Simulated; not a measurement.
Run report: Zn₃₂S₃₁Cl (charge −1), geometry relaxation (part 1 of 2)

Zn₃₂S₃₁Cl (defect cell, 64 atoms in the cell, total charge −1), computed with DFT, PBEsol, PAW, plane waves.

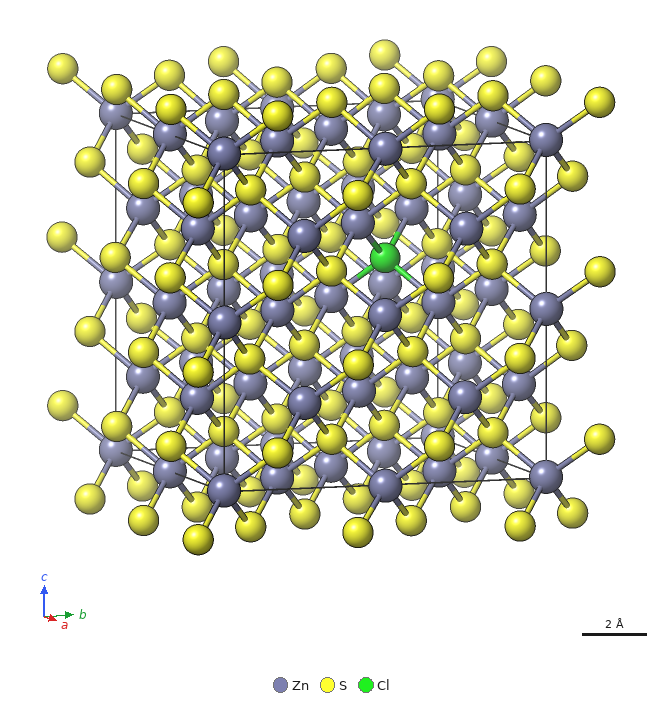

Figure 1. The input geometry (ball-and-stick view of the cell of the calculation, seen slightly off an axis; bonded neighbours outside the cell are drawn too). Near neighbours in the crystal (not all of them lie inside the picture): Zn has 4 S at 2.26 to 2.40 Å; Zn has 1 Cl at 2.29 to 2.34 Å and 3 S at 2.30 to 2.34 Å; S has 4 Zn at 2.26 to 2.40 Å; Cl has 4 Zn at 2.29 to 2.34 Å.

**The input**
```yaml
crystal:
  lattice:
    - [10.712536, 0.000000, 0.000000]
    - [0.000000, 10.712536, 0.000000]
    - [0.000000, 0.000000, 10.712536]
  atoms:
    - { symbol: Zn, position: [0.998300, 0.000131, 0.003242] }
    - { symbol: Zn, position: [0.000198, 0.000658, 0.501984] }
    - { symbol: Zn, position: [0.002678, 0.499968, 0.998013] }
    - { symbol: Zn, position: [0.001623, 0.498958, 0.504301] }
    - { symbol: Zn, position: [0.500678, 0.999150, 0.000287] }
    - { symbol: Zn, position: [0.497764, 0.999412, 0.500634] }
    - { symbol: Zn, position: [0.503390, 0.498857, 0.996870] }
    - { symbol: Zn, position: [0.502076, 0.499974, 0.499901] }
    - { symbol: Zn, position: [0.248122, 0.245845, 0.999791] }
    - { symbol: Zn, position: [0.248489, 0.251354, 0.499773] }
    - { symbol: Zn, position: [0.249790, 0.748597, 0.998998] }
    - { symbol: Zn, position: [0.252084, 0.751022, 0.496487] }
    - { symbol: Zn, position: [0.747585, 0.249491, 0.001394] }
    - { symbol: Zn, position: [0.748871, 0.249542, 0.498172] }
    - { symbol: Zn, position: [0.749209, 0.752746, 0.001810] }
    - { symbol: Zn, position: [0.748690, 0.749729, 0.501765] }
    - { symbol: Zn, position: [0.247828, 0.000524, 0.250361] }
    - { symbol: Zn, position: [0.253549, 0.999186, 0.751067] }
    - { symbol: Zn, position: [0.250188, 0.502694, 0.252703] }
    - { symbol: Zn, position: [0.247546, 0.499691, 0.750139] }
    - { symbol: Zn, position: [0.749572, 0.999835, 0.248230] }
    - { symbol: Zn, position: [0.751256, 0.001653, 0.751157] }
    - { symbol: Zn, position: [0.750342, 0.502816, 0.249195] }
    - { symbol: Zn, position: [0.748820, 0.499747, 0.747821] }
    - { symbol: Zn, position: [0.001394, 0.248659, 0.253790] }
    - { symbol: Zn, position: [0.001714, 0.248573, 0.749331] }
    - { symbol: Zn, position: [0.998503, 0.748439, 0.250000] }
    - { symbol: Zn, position: [0.997240, 0.752991, 0.749746] }
    - { symbol: Zn, position: [0.502689, 0.248289, 0.250998] }
    - { symbol: Zn, position: [0.499382, 0.250914, 0.749622] }
    - { symbol: Zn, position: [0.496386, 0.752973, 0.247918] }
    - { symbol: Zn, position: [0.501606, 0.749565, 0.750311] }
    - { symbol: S, position: [0.124685, 0.124253, 0.125201] }
    - { symbol: S, position: [0.121849, 0.126433, 0.621962] }
    - { symbol: S, position: [0.124222, 0.626881, 0.125193] }
    - { symbol: S, position: [0.122099, 0.624994, 0.623691] }
    - { symbol: S, position: [0.623444, 0.125446, 0.128423] }
    - { symbol: S, position: [0.623148, 0.123923, 0.623611] }
    - { symbol: S, position: [0.626797, 0.622899, 0.126585] }
    - { symbol: S, position: [0.375564, 0.373762, 0.124980] }
    - { symbol: S, position: [0.376367, 0.376883, 0.628301] }
    - { symbol: S, position: [0.373774, 0.876658, 0.123187] }
    - { symbol: S, position: [0.373805, 0.871970, 0.625023] }
    - { symbol: S, position: [0.876248, 0.375906, 0.125502] }
    - { symbol: S, position: [0.875434, 0.375384, 0.624677] }
    - { symbol: S, position: [0.877068, 0.876193, 0.124880] }
    - { symbol: S, position: [0.873391, 0.874917, 0.624628] }
    - { symbol: S, position: [0.372962, 0.125547, 0.374906] }
    - { symbol: S, position: [0.376956, 0.125759, 0.873998] }
    - { symbol: S, position: [0.374969, 0.623368, 0.374545] }
    - { symbol: S, position: [0.374965, 0.626800, 0.877810] }
    - { symbol: S, position: [0.875016, 0.121407, 0.373719] }
    - { symbol: S, position: [0.876055, 0.124010, 0.875913] }
    - { symbol: S, position: [0.874202, 0.628138, 0.375120] }
    - { symbol: S, position: [0.875504, 0.623031, 0.873800] }
    - { symbol: S, position: [0.125955, 0.373995, 0.376257] }
    - { symbol: S, position: [0.125079, 0.373380, 0.879051] }
    - { symbol: S, position: [0.124338, 0.877262, 0.375016] }
    - { symbol: S, position: [0.127002, 0.876613, 0.878024] }
    - { symbol: S, position: [0.624291, 0.375347, 0.374129] }
    - { symbol: S, position: [0.627453, 0.375750, 0.873564] }
    - { symbol: S, position: [0.624815, 0.875722, 0.373291] }
    - { symbol: S, position: [0.626312, 0.875327, 0.874637] }
    - { symbol: Cl, position: [0.622760, 0.626665, 0.623227] }
  symmetry: { detect: false }
kpoints:
  mp_grid: { grid: [1, 1, 1], shift: [0.25, 0.25, 0.25] }
hamiltonian:
  xc: pbesol
total_charge: -1
scf:
  occupations: { method: fermi_dirac, width: 0.01 }
relax:
  f_tol: 0.03
  max_steps: 80
  escape_saddle: false
  adjacent_minimum: "off"
output:
  forces: true
  eigenvalues: true
  populations: true
  charged_corrections: { epsilon: 8.3 }
```

Run as:
```bash
dft run in.yaml --threads 8 --pin off --max-ram 17100MiB --runs-dir r --events-out ev --progress --plain
```

**Log**
```
Pseudopotentials: kind: paw
Functional definition: PBEsol
  exchange = pbesol_x
  correlation = pbesol_c
Crystal: 64 atoms, lattice volume = 1229.354 Å³
Basis set: ecut = 420 eV, 23871 PW (Γ), exchange–correlation on 144×144×144 points (8 copies of the dense FFT grid, shifted against one another)
Bands: 353, of which v1, the nominal top of the filled ones, is band 289 counted from 1 (288 counted from 0)
Symmetry: 1 space group operations
k-points: 1
Non-local potential: Zn, projectors of the file, l = 0: 2, l = 1: 2, l = 2: 3, l = 3: 1
Non-local potential: S, projectors of the file, l = 0: 2, l = 1: 2, l = 2: 2
Non-local potential: Cl, projectors of the file, l = 0: 2, l = 1: 2, l = 2: 2
PAW form: soft (Blöchl's): semilocal exchange-correlation on the pseudo side does not see the compensation charge
PAW frozen core: Zn, regenerated for the run's functional, and the local potential with it (the file was generated under x = pbe(κ = 0.804, μ = 0.2195149727645171), c = pbe(β = 0.06672455060314922))
PAW frozen core: S, regenerated for the run's functional, and the local potential with it (the file was generated under x = pbe(κ = 0.804, μ = 0.2195149727645171), c = pbe(β = 0.06672455060314922))
PAW frozen core: Cl, regenerated for the run's functional, and the local potential with it (the file was generated under x = pbe(κ = 0.804, μ = 0.2195149727645171), c = pbe(β = 0.06672455060314922))
PAW one-centre angular grid: Zn, 590 points (default); XC on 64 Gauss nodes
PAW one-centre angular grid: S, 110 points (default); XC on 64 Gauss nodes
PAW one-centre angular grid: Cl, 110 points (default); XC on 64 Gauss nodes
Initial density: superposition of atomic densities (neutral atoms scaled as one to the charged cell's electrons: chi_scale 0, normalization atom), corrected by the library's trained network
Initial wavefunctions: pseudopotential atomic-orbital guess
Functional: x = pbesol(κ = 0.804, μ = 0.12345679012345678), c = pbesol(β = 0.046)
SCF iter   1: F=—  HF=-133523.163783 eV  |F-HF|=—  |Δ(HF+E_count)|=         —  Δρ=1.32e-2  dr2=2.03e0  ethr=1.77e-3  ⟨swp⟩=6.0  Hψ=1480  notcnv=0  defer=21
preconditioner: auto → Resta (q_TF=auto, 2.406 Å⁻¹)  ε∞=6.9  [insulator: Δε(μ)=0.520 eV  Ē_g=10.518 eV  σ=0.010 eV  W_gap=1.00  n_scr=256 (ndim 8)  ℏωp=25.5 eV  f_vac=0.022  D(μ)=0.00/eV (n_scr^D=0)  ε∞_Penn≈6.9]
SCF iter   2: F=—  HF=-133522.699422 eV  |F-HF|=—  |Δ(HF+E_count)|=   4.64e-1  Δρ=2.83e-3  dr2=2.56e-1  ethr=3.51e-4  ⟨swp⟩=2.0  Hψ=665  notcnv=0  defer=59
SCF iter   3: F=—  HF=-133522.610883 eV  |F-HF|=—  |Δ(HF+E_count)|=   8.85e-2  Δρ=2.75e-3  dr2=1.07e-1  ethr=4.42e-5  ⟨swp⟩=2.0  Hψ=556  notcnv=0  defer=59
SCF iter   4: F=—  HF=-133522.587512 eV  |F-HF|=—  |Δ(HF+E_count)|=   2.34e-2  Δρ=8.27e-4  dr2=9.85e-3  ethr=1.84e-5  ⟨swp⟩=2.0  Hψ=556  notcnv=0  defer=59
SCF iter   5: F=—  HF=-133522.595256 eV  |F-HF|=—  |Δ(HF+E_count)|=   7.74e-3  Δρ=2.56e-4  dr2=7.49e-4  ethr=1.70e-6  ⟨swp⟩=2.0  Hψ=647  notcnv=0  defer=59
SCF iter   6: F=—  HF=-133522.595652 eV  |F-HF|=—  |Δ(HF+E_count)|=   3.96e-4  Δρ=1.32e-4  dr2=1.33e-4  ethr=1.30e-7  ⟨swp⟩=2.0  Hψ=583  notcnv=0  defer=59
SCF iter   7: F=—  HF=-133522.595632 eV  |F-HF|=—  |Δ(HF+E_count)|=   2.01e-5  Δρ=7.26e-5  dr2=4.38e-5  ethr=2.30e-8  ⟨swp⟩=2.0  Hψ=551  notcnv=0  defer=59
SCF iter   8: F=-133522.595641 eV  HF=-133522.595639 eV  |F-HF|=2.35e-6  |Δ(HF+E_count)|=   6.84e-6  Δρ=2.35e-5  dr2=7.35e-6  ethr=3.89e-9  ⟨swp⟩=14.0  Hψ=2000  notcnv=0
SCF 1 converged in 8 iterations: F = -133522.595641 eV  dr2 = 7.35e-6
  greatest PAW one-centre occupation: 0.984 electrons in one spin orbital (limit 2), on the Zn atom at site 23 (counted from 0), in its partial waves of l = 2
relax step   1: F+E_penalty+E_count = -133522.59564111 eV  Δ(F+E_penalty+E_count) = +0.000e0 eV  max|allowed force component| = 8.469e-1 eV/Å  Δτ_max = 0.0000 Å  (8 SCF iters, dr2 threshold 2.25e-5 eV, accepted)
Initial density: handed on by an earlier stage of this run
Initial wavefunctions: those handed on with the density
iter 1 solved again at ethr=5.41e-6 eV; its pass at ethr=3.10e-3 eV (dr2=3.13e-2 eV) is discarded
SCF iter   1: F=—  HF=-133523.004314 eV  |F-HF|=—  |Δ(HF+E_count)|=         —  Δρ=2.15e-3  dr2=3.22e-2  ethr=5.41e-6  ⟨swp⟩=2.0  Hψ=1299  notcnv=0  defer=59
preconditioner: auto → Resta (q_TF=auto, 2.406 Å⁻¹)  ε∞=6.7  [insulator: Δε(μ)=0.433 eV  Ē_g=10.688 eV  σ=0.010 eV  W_gap=1.00  n_scr=256 (ndim 8)  ℏωp=25.5 eV  f_vac=0.012  D(μ)=0.00/eV (n_scr^D=0)  ε∞_Penn≈6.7]
SCF iter   2: F=—  HF=-133523.000270 eV  |F-HF|=—  |Δ(HF+E_count)|=   4.04e-3  Δρ=1.08e-3  dr2=8.40e-3  ethr=5.41e-6  ⟨swp⟩=2.0  Hψ=588  notcnv=0  defer=59
SCF iter   3: F=—  HF=-133522.998910 eV  |F-HF|=—  |Δ(HF+E_count)|=   1.36e-3  Δρ=4.35e-4  dr2=1.68e-3  ethr=1.45e-6  ⟨swp⟩=2.0  Hψ=588  notcnv=0  defer=59
SCF iter   4: F=—  HF=-133522.998185 eV  |F-HF|=—  |Δ(HF+E_count)|=   7.25e-4  Δρ=1.31e-4  dr2=3.09e-4  ethr=2.90e-7  ⟨swp⟩=2.0  Hψ=555  notcnv=0  defer=59
SCF iter   5: F=-133522.998133 eV  HF=-133522.998136 eV  |F-HF|=3.58e-6  |Δ(HF+E_count)|=   4.90e-5  Δρ=3.30e-5  dr2=2.25e-5  ethr=7.75e-9  ⟨swp⟩=9.0  Hψ=1672  notcnv=0
SCF 2 converged in 5 iterations: F = -133522.998133 eV  dr2 = 2.25e-5
relax step   2: F+E_penalty+E_count = -133522.99813259 eV  Δ(F+E_penalty+E_count) = -4.025e-1 eV  max|allowed force component| = 4.827e-1 eV/Å  Δτ_max = 0.0691 Å  (5 SCF iters, dr2 threshold 4.48e-5 eV, accepted)
SCF iter   1: F=—  HF=-133523.245446 eV  |F-HF|=—  |Δ(HF+E_count)|=         —  Δρ=2.96e-3  dr2=7.86e-2  ethr=9.70e-5  ⟨swp⟩=4.0  Hψ=899  notcnv=0  defer=59
preconditioner: auto → Resta (q_TF=auto, 2.406 Å⁻¹)  ε∞=6.7  [insulator: Δε(μ)=0.402 eV  Ē_g=10.689 eV  σ=0.010 eV  W_gap=1.00  n_scr=256 (ndim 8)  ℏωp=25.5 eV  f_vac=0.012  D(μ)=0.00/eV (n_scr^D=0)  ε∞_Penn≈6.7]
SCF iter   2: F=—  HF=-133523.224848 eV  |F-HF|=—  |Δ(HF+E_count)|=   2.06e-2  Δρ=1.45e-3  dr2=1.72e-2  ethr=1.36e-5  ⟨swp⟩=2.0  Hψ=700  notcnv=0  defer=59
SCF iter   3: F=—  HF=-133523.220617 eV  |F-HF|=—  |Δ(HF+E_count)|=   4.23e-3  Δρ=4.00e-4  dr2=1.91e-3  ethr=2.98e-6  ⟨swp⟩=2.0  Hψ=588  notcnv=0  defer=59
SCF iter   4: F=—  HF=-133523.224267 eV  |F-HF|=—  |Δ(HF+E_count)|=   3.65e-3  Δρ=2.57e-4  dr2=7.40e-4  ethr=3.31e-7  ⟨swp⟩=2.0  Hψ=588  notcnv=0  defer=59
SCF iter   5: F=—  HF=-133523.224020 eV  |F-HF|=—  |Δ(HF+E_count)|=   2.46e-4  Δρ=7.01e-5  dr2=1.38e-4  ethr=1.28e-7  ⟨swp⟩=2.0  Hψ=583  notcnv=0  defer=59
SCF iter   6: F=-133523.224008 eV  HF=-133523.224010 eV  |F-HF|=1.88e-6  |Δ(HF+E_count)|=   1.06e-5  Δρ=2.45e-5  dr2=1.42e-5  ethr=2.52e-9  ⟨swp⟩=9.0  Hψ=1796  notcnv=0
SCF 3 converged in 6 iterations: F = -133523.224008 eV  dr2 = 1.42e-5
relax step   3: F+E_penalty+E_count = -133523.22400782 eV  Δ(F+E_penalty+E_count) = -2.259e-1 eV  max|allowed force component| = 7.531e-2 eV/Å  Δτ_max = 0.1117 Å  (6 SCF iters, dr2 threshold 1.46e-5 eV, accepted)
SCF iter   1: F=—  HF=-133523.227151 eV  |F-HF|=—  |Δ(HF+E_count)|=         —  Δρ=6.20e-4  dr2=4.12e-3  ethr=5.77e-6  ⟨swp⟩=4.0  Hψ=787  notcnv=0  defer=59
preconditioner: auto → Resta (q_TF=auto, 2.406 Å⁻¹)  ε∞=6.7  [insulator: Δε(μ)=0.398 eV  Ē_g=10.688 eV  σ=0.010 eV  W_gap=1.00  n_scr=256 (ndim 8)  ℏωp=25.5 eV  f_vac=0.012  D(μ)=0.00/eV (n_scr^D=0)  ε∞_Penn≈6.7]
SCF iter   2: F=—  HF=-133523.226195 eV  |F-HF|=—  |Δ(HF+E_count)|=   9.56e-4  Δρ=3.08e-4  dr2=8.37e-4  ethr=7.13e-7  ⟨swp⟩=2.0  Hψ=695  notcnv=0  defer=59
SCF iter   3: F=—  HF=-133523.226000 eV  |F-HF|=—  |Δ(HF+E_count)|=   1.94e-4  Δρ=9.88e-5  dr2=1.04e-4  ethr=1.45e-7  ⟨swp⟩=2.0  Hψ=583  notcnv=0  defer=59
SCF iter   4: F=—  HF=-133523.225975 eV  |F-HF|=—  |Δ(HF+E_count)|=   2.51e-5  Δρ=4.64e-5  dr2=2.89e-5  ethr=1.80e-8  ⟨swp⟩=2.0  Hψ=551  notcnv=0  defer=59
SCF iter   5: F=—  HF=-133523.229865 eV  |F-HF|=—  |Δ(HF+E_count)|=   3.89e-3  Δρ=1.34e-5  dr2=3.36e-6  ethr=4.99e-9  ⟨swp⟩=2.0  Hψ=583  notcnv=0  defer=59
SCF iter   6: F=—  HF=-133523.229865 eV  |F-HF|=—  |Δ(HF+E_count)|=   3.58e-7  Δρ=3.73e-6  dr2=2.75e-7  ethr=5.81e-10  ⟨swp⟩=2.0  Hψ=583  notcnv=0  defer=59
SCF iter   7: F=—  HF=-133523.229865 eV  |F-HF|=—  |Δ(HF+E_count)|=   1.26e-7  Δρ=3.76e-6  dr2=1.06e-7  ethr=1.73e-11  ⟨swp⟩=10.0  Hψ=1625  notcnv=0
SCF iter   8: F=-133523.229865 eV  HF=-133523.229865 eV  |F-HF|=2.91e-11  |Δ(HF+E_count)|=   5.65e-8  Δρ=8.54e-7  dr2=9.22e-9  ethr=1.73e-11  ⟨swp⟩=4.0  Hψ=1091  notcnv=0
SCF 4 converged in 8 iterations: F = -133523.229865 eV  dr2 = 9.22e-9
relax step   4: F+E_penalty+E_count = -133523.22986493 eV  Δ(F+E_penalty+E_count) = -5.857e-3 eV  max|allowed force component| = 1.282e-2 eV/Å  Δτ_max = 0.0236 Å  (8 SCF iters, accepted)
```

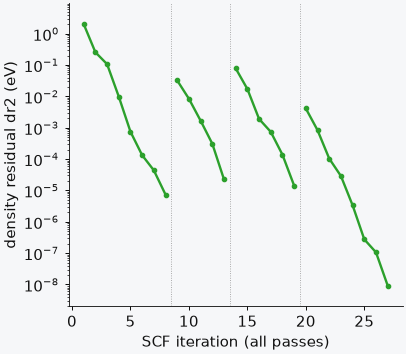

Figure 2. Convergence of the self-consistent field: density residual dr2 against the SCF iteration. The dotted lines part the SCF passes of the relaxation: geometry steps, rejected trials and re-solves on a re-selected basis. The passes take 8, 5, 6 and 8 iterations.

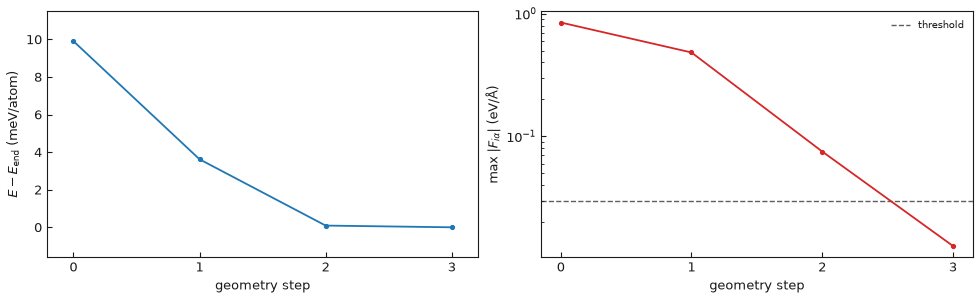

Figure 3. Progress of the relaxation, step by step (the first geometry is step 0 here and step 1 in the log).

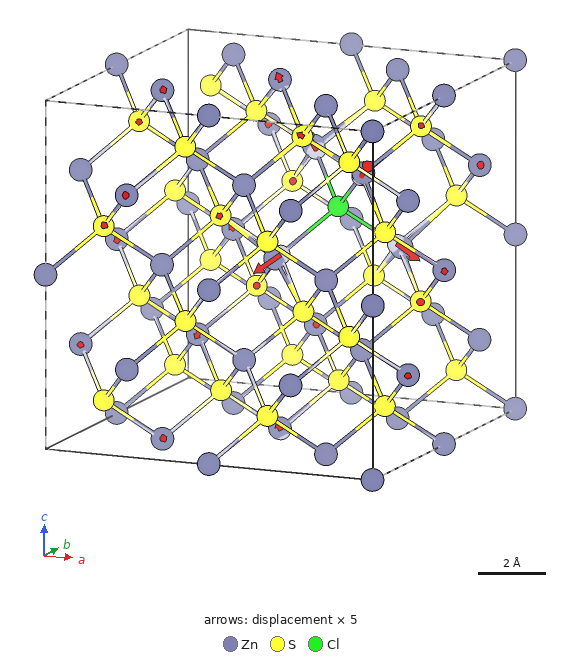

Figure 4. Start (faint) and end (solid) with the displacements as red arrows, magnified 5 times (ball-and-stick view of the cell of the calculation (origin shifted), seen slightly off an axis). Over 3 geometry steps the energy falls by 9.9 meV per atom. Largest force component: 0.85 eV/Å at the start, 0.013 eV/Å at the end. Zn8 moves most: 0.20 Å. Largest moves by element: Zn 0.20 Å, S 0.05 Å, Cl 0.03 Å. The cell doesn't change. Among the contacts that change: Zn16–Cl64 2.291 → 2.496 Å, Zn32–Cl64 2.296 → 2.498 Å, Zn8–Cl64 2.293 → 2.490 Å, Zn24–Cl64 2.335 → 2.496 Å. Among the angles that change: Zn13–S61–Zn24 111.7° → 105.0°, Zn8–S60–Zn29 110.9° → 104.3°, Zn16–S54–Zn27 111.4° → 104.9°. (Atoms are counted from 1 in the order of the input.)

```
SCF converged after 8 iterations
Free energy (F): -133523.229865 eV
Harris-Foulkes:  -133523.229865 eV  (|F-HF|=2.91e-11)
Internal energy: -133523.229865 eV  (E = F + TS)
E sigma→0 (E₀):  -133523.229865 eV
Fermi energy:    9.059792 eV
--- Per-component energies (eV) ---
  E_band       = 232.741834
  E_kinetic    = 7707.906444
  E_local      = -64881.040855  (includes V_loc(G=0)·N_el)
  E_nonlocal   = 20606.497092
  E_hartree    = 27075.471607
  E_xc         = -7451.553787
  E_vxc        = -4541.768439  (∫ρ·V_xc dr)
  E_paw        = -76051.507119  (= ΣΔE_a)
  E_vpaw       = -12809.795875  (= ΣTr[D̂ρ^β])
  E_aug_tail   = -0.011749  (compensation charges beyond the density's cutoff)
  E_ewald      = -40556.505716
  E_core_change = 27.514218  (= ΣΔE_core)
  E_smearing   = -0.000000  (= −TS)
  E_closure    = -0.000000  (closes the sum)
  E_deformation_potential = -12.148978  (in the stress; not in F)
  Σ components = -133523.229865   (vs F -133523.229865, Δ=0.00e0)
```

Cost: a run of the PBEsol relaxation behind this (64 atoms in its input) took 4 s on one NVIDIA GB200 GPU, with 8 threads of Arm Neoverse V2. The host was shared with other jobs. The program was a development build.
